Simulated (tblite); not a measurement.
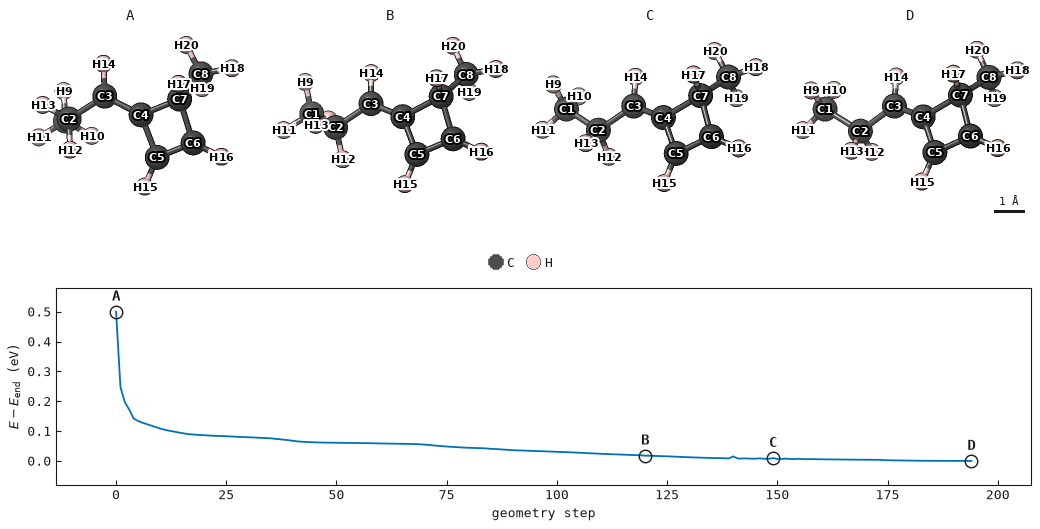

Frames of a relaxation of C8H12 (charge +1, multiplicity 2), marked on the history of the run. The picture is a ball-and-stick view, seen at a tilt.

Computed with tblite 0.8.0, GFN2-xTB geometry optimisation, gas phase. 

What happens along the run?

Over 194 geometry steps the energy falls by 0.500 eV. The largest move after the best rigid fit is that of H10, 2.00 Å. Largest moves by element: H 2.00 Å, C 0.85 Å. Some distances before and after: C4–C5 1.530 → 1.429 Å, C4–C7 1.455 → 1.542 Å, C3–C4 1.413 → 1.364 Å, C1–C2 1.535 → 1.515 Å. Among the angles between lasting bonds that change: C3–C2–H12 111.3° → 105.7°, C1–C2–C3 111.4° → 115.3°, H12–C2–H13 107.5° → 103.8°. Among other motions, torsion angles change about C2–C3 by about 105°. From step 0 to 120: H10 moves most (1.05 Å), energy −0.482 eV. From step 120 to 149: H atoms move most (0.80 Å), energy −0.008 eV. From step 149 to 194: H atoms move most (0.34 Å), energy −0.010 eV.

Time and hardware: the GFN2-xTB geometry optimisation behind this (20 atoms in its input) took 1.4 s on one thread of Arm Neoverse V1, with a peak memory of 0.18 GiB. The host was shared, so the time is rough.
